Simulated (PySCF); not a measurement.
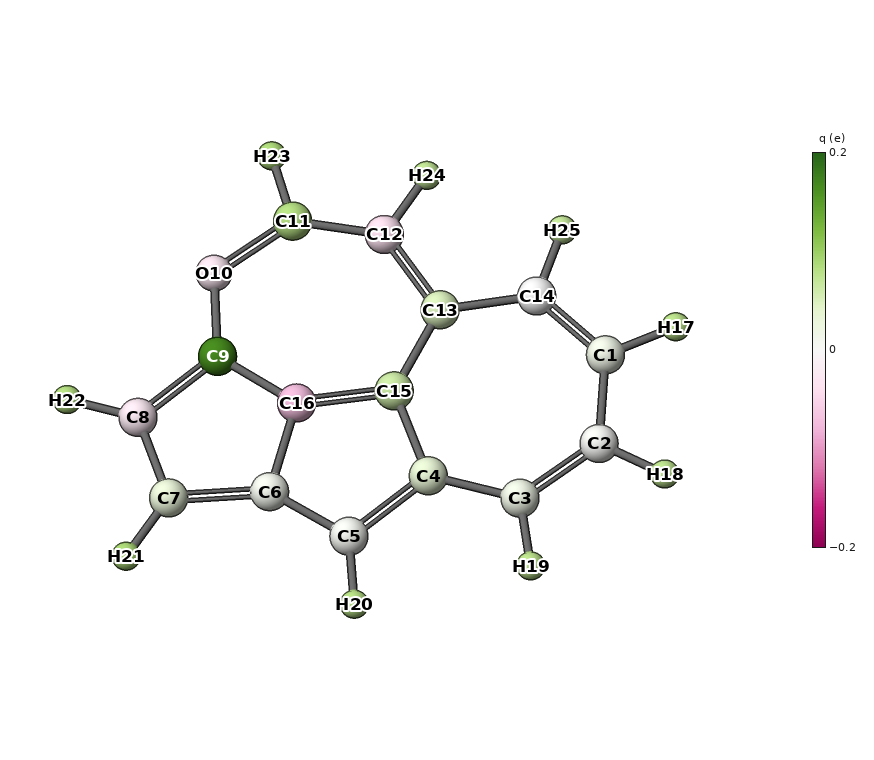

Atoms are coloured by their Hirshfeld charges. Charge +1, singlet. Computed geometry: GFN2-xTB optimisation. No frequency run is at hand to confirm it as a minimum. Level of theory: CAM-B3LYP/6-31G*, gas phase (PySCF 2.14.0).

Give the Hirshfeld charges atom by atom.

| atom | value (e) |
| --- | --- |
| C1 | 0.02 |
| C2 | 0.00 |
| C3 | 0.02 |
| C4 | 0.03 |
| C5 | 0.01 |
| C6 | 0.01 |
| C7 | 0.03 |
| C8 | −0.02 |
| C9 | 0.16 |
| O10 | −0.03 |
| C11 | 0.08 |
| C12 | −0.04 |
| C13 | 0.05 |
| C14 | 0.00 |
| C15 | 0.06 |
| C16 | −0.07 |
| H17 | 0.08 |
| H18 | 0.07 |
| H19 | 0.08 |
| H20 | 0.08 |
| H21 | 0.09 |
| H22 | 0.08 |
| H23 | 0.09 |
| H24 | 0.07 |
| H25 | 0.07 |

Time and hardware: the PySCF run behind this (25 atoms in its input) needed 38 s on one thread of AMD EPYC 7B13, with a peak memory of 0.68 GiB. The host was shared with other jobs.
